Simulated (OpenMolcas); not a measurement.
**BH3O− (SMILES [BH2-]O), step by step**

Wanted: a single-point energy (UHF/STO-3G), then the energy (CASSCF(3,3)/STO-3G), then a single-point energy (CASPT2(3,3)/STO-3G), then a single-point energy (SC-NEVPT2(3,3)/STO-3G), then a single-point energy (MRCI(3,3)/STO-3G) of BH3O−. 

The calculation is run with OpenMolcas 26.06.

3 further runs of the same task are left out: 1 that didn't finish, 2 set aside as unsound or not needed.

## Step 1: The system as given

BH3O−: 5 atoms, total charge -1, spin state doublet. SMILES: `[BH2-]O`. The B1–O2 distance was set to 2.673 Å, away from the relaxed value. At this shape a bond of the SMILES string is far longer than usual.

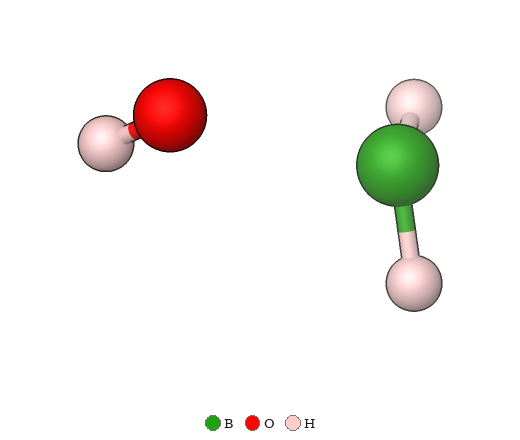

The structure, seen from a chosen angle (boron green, oxygen red, hydrogen pink).

## Step 2: A single-point energy at UHF/STO-3G (run 1)

step1.input

```
&gateway
 baslib=$CurrDir
 basisset
 B.STO-3G....
 B1 -1.168799 -1.200847 0.105395 angstrom
 End of Basis
 basisset
 O.STO-3G....
 O2 0.255120 1.054670 0.280220 angstrom
 End of Basis
 basisset
 H.STO-3G....
 H3 -0.576569 -2.173977 0.660115 angstrom
 H4 -1.433609 -1.496777 -1.097585 angstrom
 H5 1.093110 0.916990 -0.172930 angstrom
 End of Basis

&seward

&scf
 uhf
 charge=-1
 spin=2
 scramble=0.25
 prorbitals=1 1
```

The basis set STO-3G is read from a file made from the Basis Set Exchange's data (not shown).

Command:

```bash
export MOLCAS_MEM=1860
pymolcas step1.input > step1.log
```

Standard output:

```text
--- Start Module: gateway ---
[...]
--- Stop Module: gateway /rc=_RC_ALL_IS_WELL_ ---
--- Start Module: seward ---
[...]
      Basis functions           13
--- Stop Module: seward /rc=_RC_ALL_IS_WELL_ ---
--- Start Module: scf ---
[...]
       Convergence after  29 Iterations
[...]
::    Total SCF energy                                -99.5618556005
[...]
      Total spin, S                                     0.8692108822
[...]
      Total electronic charge=   17.000000
      Total            charge=   -1.000000
[...]
      Dipole Moment (debye):
      Origin of the operator (angstrom)=   -0.3234    0.0291    0.1674
                   X=  4.0532E+00               Y=  5.9639E+00               Z=  3.3192E-01           Total=  7.2185E+00
      Center of Charge (angstrom)
[...]
--- Stop Module: scf /rc=_RC_ALL_IS_WELL_ ---
[...]
```

Wall time 2.1 s (1 thread of Intel Xeon Platinum 8488C (Sapphire Rapids), shared host); peak memory 0.37 GiB.

## Step 3: A single-point energy at CASSCF(3,3)/STO-3G (run 2)

step2.inp

```
* BH3O CASSCF
>>> EXPORT MOLCAS_PRINT=2

&GATEWAY
 BasLib=$CurrDir
 BasisSet
 B.STO-3G....
 B1 -1.168799 -1.200847 0.105395 angstrom
 End of Basis
 BasisSet
 O.STO-3G....
 O2 0.255120 1.054670 0.280220 angstrom
 End of Basis
 BasisSet
 H.STO-3G....
 H3 -0.576569 -2.173977 0.660115 angstrom
 H4 -1.433609 -1.496777 -1.097585 angstrom
 H5 1.093110 0.916990 -0.172930 angstrom
 End of Basis

&SEWARD

&RASSCF
 FileOrb=$CurrDir/step1.UnaOrb
 Spin=2
 Nactel=3 0 0
 Inactive=7
 Ras2=3
 OrbListing=Nothing
 OrbAppear=Compact
```

The basis set STO-3G is read from a file made from the Basis Set Exchange's data (not shown).

Command:

```bash
export MOLCAS_MEM=1860
pymolcas step2.inp > step2.log
```

Standard output:

```text
--- Start Module: gateway ---
[...]
--- Stop Module: gateway /rc=_RC_ALL_IS_WELL_ ---
--- Start Module: seward ---
[...]
      Basis functions           13
--- Stop Module: seward /rc=_RC_ALL_IS_WELL_ ---
--- Start Module: rasscf ---
[...]
      Number of active orbitals                  3
[...]
      Spin quantum number                      0.5
[...]
      Active orbitals                            3
[...]
      Number of CSFs                             8
[...]
      Number of root(s) required                 1
[...]
      Convergence after  9 iterations
[...]
      printout of CI-coefficients larger than  0.05 for root  1
      energy=     -99.570988
      conf/sym  111     Coeff  Weight
             1  2u0  -0.88199 0.77791
             4  udu  -0.18550 0.03441
             5  02u   0.11866 0.01408
             6  uud  -0.10465 0.01095
             7  u02  -0.07762 0.00602
             8  0u2  -0.39428 0.15545
      Natural orbitals and occupation numbers for root  1
      sym 1:   1.609462   1.007055   0.383483
      ************************************************************************************************************************
      *                                                    Final results                                                     *
[...]
::    RASSCF root number  1 Total energy:    -99.57098777
[...]
      Total electronic charge=   17.000000
      Total            charge=   -1.000000
[...]
      Dipole Moment (debye):
      Origin of the operator (angstrom)=   -0.3234    0.0291    0.1674
                   X=  3.6023E+00               Y=  5.1334E+00               Z=  2.3114E-01           Total=  6.2755E+00
      Center of Charge (angstrom)
[...]
--- Stop Module: rasscf /rc=_RC_ALL_IS_WELL_ ---
[...]
```

Wall time 1.7 s (1 thread of Intel Xeon Platinum 8488C (Sapphire Rapids), shared host); peak memory 0.37 GiB.

## Step 4: A single-point energy at CASPT2(3,3)/STO-3G (run 3)

step3.inp

```
&GATEWAY
BasLib
$CurrDir
BasisSet
B.STO-3G....
B1 -1.168799 -1.200847 0.105395 angstrom
End of Basis
BasisSet
O.STO-3G....
O2 0.255120 1.054670 0.280220 angstrom
End of Basis
BasisSet
H.STO-3G....
H3 -0.576569 -2.173977 0.660115 angstrom
H4 -1.433609 -1.496777 -1.097585 angstrom
H5 1.093110 0.916990 -0.172930 angstrom
End of Basis
&SEWARD
&RASSCF
FileOrb
$CurrDir/step2.RasOrb
Spin
2
Nactel
3 0 0
Inactive
7
Ras2
3
OrbListing
Nothing
OrbAppear
Compact
&CASPT2
Imaginary
0.1
Frozen
2
```

The basis set STO-3G is read from a file made from the Basis Set Exchange's data (not shown).

Command:

```bash
export MOLCAS_MEM=1860
pymolcas step3.inp > step3.log
```

Standard output:

```text
--- Start Module: gateway ---
[...]
--- Stop Module: gateway /rc=_RC_ALL_IS_WELL_ ---
[...]
      Basis functions           13
[...]
--- Start Module: rasscf ---
[...]
      Number of active orbitals                  3
[...]
      Spin quantum number                      0.5
[...]
      Active orbitals                            3
[...]
      Number of CSFs                             8
[...]
      Number of root(s) required                 1
[...]
      Convergence after  4 iterations
[...]
      printout of CI-coefficients larger than  0.05 for root  1
      energy=     -99.570988
      conf/sym  111     Coeff  Weight
             1  2u0  -0.88199 0.77791
             4  udu  -0.18550 0.03441
             5  02u   0.11866 0.01408
             6  uud  -0.10465 0.01095
             7  u02  -0.07761 0.00602
             8  0u2  -0.39427 0.15545
      Natural orbitals and occupation numbers for root  1
      sym 1:   1.609463   1.007057   0.383480
      ************************************************************************************************************************
      *                                                    Final results                                                     *
[...]
::    RASSCF root number  1 Total energy:    -99.57098777
[...]
      Total electronic charge=   17.000000
      Total            charge=   -1.000000
[...]
      Dipole Moment (debye):
      Origin of the operator (angstrom)=   -0.3234    0.0291    0.1674
                   X=  3.6023E+00               Y=  5.1334E+00               Z=  2.3112E-01           Total=  6.2755E+00
      Center of Charge (angstrom)
[...]
--- Stop Module: rasscf /rc=_RC_ALL_IS_WELL_ ---
--- Start Module: caspt2 ---
[...]
 ###    WARNING: User changed nr of frozen orbitals.                         ###
 ###############################################################################
[...]
      E2 (Variational):          -0.0486012779
      Total energy:             -99.6195890487
[...]
      Reference weight:           0.97706
[...]
::    CASPT2 Root  1     Total energy:    -99.61958905
[...]
--- Stop Module: caspt2 /rc=_RC_ALL_IS_WELL_ ---
[...]
```

Run time: 1.7 s. Hardware: 1 thread of Intel Xeon Platinum 8488C (Sapphire Rapids), shared host; peak memory 0.37 GiB.

## Step 5: A single-point energy at SC-NEVPT2(3,3)/STO-3G (run 4)

step4.input

```
&GATEWAY
 BasLib=$CurrDir
 BasisSet
 B.STO-3G....
 B1 -1.168799 -1.200847 0.105395 angstrom
 End of Basis
 BasisSet
 O.STO-3G....
 O2 0.255120 1.054670 0.280220 angstrom
 End of Basis
 BasisSet
 H.STO-3G....
 H3 -0.576569 -2.173977 0.660115 angstrom
 H4 -1.433609 -1.496777 -1.097585 angstrom
 H5 1.093110 0.916990 -0.172930 angstrom
 End of Basis

&SEWARD

&RASSCF
 FileOrb=$CurrDir/step2.RasOrb
 Spin=2
 Nactel=3 0 0
 Inactive=7
 Ras2=3
 OrbListing=Nothing
 OrbAppear=Compact

&CASPT2
 SC-NEVPT2
 Frozen=2
```

The basis set STO-3G is read from a file made from the Basis Set Exchange's data (not shown).

Command:

```bash
export MOLCAS_MEM=1860
pymolcas step4.input > step4.log
```

Standard output:

```text
--- Start Module: gateway ---
[...]
--- Stop Module: gateway /rc=_RC_ALL_IS_WELL_ ---
[...]
      Basis functions           13
[...]
--- Start Module: rasscf ---
[...]
      Number of active orbitals                  3
[...]
      Spin quantum number                      0.5
[...]
      Active orbitals                            3
[...]
      Number of CSFs                             8
[...]
      Number of root(s) required                 1
[...]
      Convergence after  4 iterations
[...]
      printout of CI-coefficients larger than  0.05 for root  1
      energy=     -99.570988
      conf/sym  111     Coeff  Weight
             1  2u0  -0.88199 0.77791
             4  udu  -0.18550 0.03441
             5  02u   0.11866 0.01408
             6  uud  -0.10465 0.01095
             7  u02  -0.07761 0.00602
             8  0u2  -0.39427 0.15545
      Natural orbitals and occupation numbers for root  1
      sym 1:   1.609463   1.007057   0.383480
      ************************************************************************************************************************
      *                                                    Final results                                                     *
[...]
::    RASSCF root number  1 Total energy:    -99.57098777
[...]
      Total electronic charge=   17.000000
      Total            charge=   -1.000000
[...]
      Dipole Moment (debye):
      Origin of the operator (angstrom)=   -0.3234    0.0291    0.1674
                   X=  3.6023E+00               Y=  5.1334E+00               Z=  2.3112E-01           Total=  6.2755E+00
      Center of Charge (angstrom)
[...]
--- Stop Module: rasscf /rc=_RC_ALL_IS_WELL_ ---
--- Start Module: caspt2 ---
[...]
 ###    WARNING: User changed nr of frozen orbitals.                         ###
 ###############################################################################
[...]
      E2 (Variational):          -0.0480122068
[...]
      E2 (Variational):          -0.0479296124
      Total energy:             -99.6189173831
[...]
      Reference weight:           0.97805
[...]
::    SC-NEVPT2 Root  1     Total energy:    -99.61891738
[...]
--- Stop Module: caspt2 /rc=_RC_ALL_IS_WELL_ ---
[...]
```

Wall time 1.7 s (1 thread of Intel Xeon Platinum 8488C (Sapphire Rapids), shared host); peak memory 0.37 GiB.

## Step 6: A single-point energy at MRCI(3,3)/STO-3G (run 5)

step5.inp

```
* BH3O MRCI

&GATEWAY
  BasLib
  $CurrDir
  BasisSet
  B.STO-3G....
  B1 -1.168799 -1.200847 0.105395 angstrom
  End of Basis
  BasisSet
  O.STO-3G....
  O2 0.255120 1.054670 0.280220 angstrom
  End of Basis
  BasisSet
  H.STO-3G....
  H3 -0.576569 -2.173977 0.660115 angstrom
  H4 -1.433609 -1.496777 -1.097585 angstrom
  H5 1.093110 0.916990 -0.172930 angstrom
  End of Basis

&SEWARD

&RASSCF
  FileOrb
  $CurrDir/step2.RasOrb
  Spin
  2
  Nactel
  3 0 0
  Inactive
  7
  Ras2
  3
  OrbListing
  Nothing
  OrbAppear
  Compact

&MOTRA
  LumOrb
  Frozen
  2

&GUGA
  Electrons
  13
  Spin
  2
  Inactive
  5
  Active
  3
  CIAll
  1

&MRCI
  SDCI
```

The basis set STO-3G is read from a file made from the Basis Set Exchange's data (not shown).

Command:

```bash
export MOLCAS_MEM=1860
pymolcas step5.inp > step5.log
```

Standard output:

```text
--- Start Module: gateway ---
[...]
--- Stop Module: gateway /rc=_RC_ALL_IS_WELL_ ---
[...]
      Basis functions           13
[...]
      Number of active orbitals                  3
[...]
      Spin quantum number                      0.5
[...]
      Active orbitals                            3
[...]
      Number of CSFs                             8
[...]
      Number of root(s) required                 1
[...]
      Convergence after  4 iterations
[...]
      printout of CI-coefficients larger than  0.05 for root  1
      energy=     -99.570988
      conf/sym  111     Coeff  Weight
             1  2u0  -0.88199 0.77791
             4  udu  -0.18550 0.03441
             5  02u   0.11866 0.01408
             6  uud  -0.10465 0.01095
             7  u02  -0.07761 0.00602
             8  0u2  -0.39427 0.15545
      Natural orbitals and occupation numbers for root  1
      sym 1:   1.609463   1.007057   0.383480
      ************************************************************************************************************************
      *                                                    Final results                                                     *
[...]
::    RASSCF root number  1 Total energy:    -99.57098777
[...]
      Dipole Moment (debye):
      Origin of the operator (angstrom)=   -0.3234    0.0291    0.1674
                   X=  3.6023E+00               Y=  5.1334E+00               Z=  2.3112E-01           Total=  6.2755E+00
      Center of Charge (angstrom)
[...]
      *** WARNING: Default frozen orbitals is overwritten by user input.
      *** Default values:   2
[...]
--- Start Module: guga ---
[...]
--- Stop Module: guga /rc=_RC_ALL_IS_WELL_ ---
--- Start Module: mrci ---
[...]
       (But an ACPF correction will be computed)
       USE THE DEFAULT ACPF G-VALUE GFAC=  0.15384615384615385
[...]
                      CI ENERGY:   -99.64097901
[...]
                ACPF CORRECTION:    -0.00295279
[...]
      Total electronic charge=   17.000000
      Total            charge=   -1.000000
[...]
     ACPF CORRECTION:     -0.00295279
[...]
  CI State   1     Total energy:    -99.64097901     QDav:     -0.00351664     QACPF:     -0.00295279
[...]
--- Stop Module: mrci /rc=_RC_ALL_IS_WELL_ ---
[...]
```

It took 1.9 s on 1 thread of Intel Xeon Platinum 8488C (Sapphire Rapids), shared host; peak memory 0.37 GiB.

## Step 7: Summary of results

```
                                             quantity         value
                      run 1, UHF/STO-3G: total energy  -99.56186 Eh
run 1, UHF/STO-3G: HOMO energy (highest over α and β)       4.41 eV
 run 1, UHF/STO-3G: LUMO energy (lowest over α and β)      14.85 eV
                              run 1, UHF/STO-3G: ⟨S²⟩         1.625
              run 2, CASSCF(3,3)/STO-3G: total energy  -99.57099 Eh
              run 3, CASPT2(3,3)/STO-3G: total energy  -99.61959 Eh
           run 4, SC-NEVPT2(3,3)/STO-3G: total energy  -99.61892 Eh
                run 5, MRCI(3,3)/STO-3G: total energy  -99.64098 Eh
```

**Reading.** ⟨S²⟩ (run 1, UHF/STO-3G) is 1.62 where a pure doublet has 0.75: the reference is spin-contaminated. Mulliken charges (run 1, UHF/STO-3G) run from -0.37 on B1 to +0.12 on H5. The HOMO (run 1, UHF/STO-3G) lies at positive energy, 4.41 eV: the electron is unbound at this level or held by a compact basis; values depend on the basis. Mulliken charges (run 3, CASPT2(3,3)/STO-3G) of the CASSCF density run from -0.32 on B1 to +0.10 on H5. Mulliken charges (run 4, SC-NEVPT2(3,3)/STO-3G) of the CASSCF density run from -0.32 on B1 to +0.10 on H5; they depend strongly on the basis.
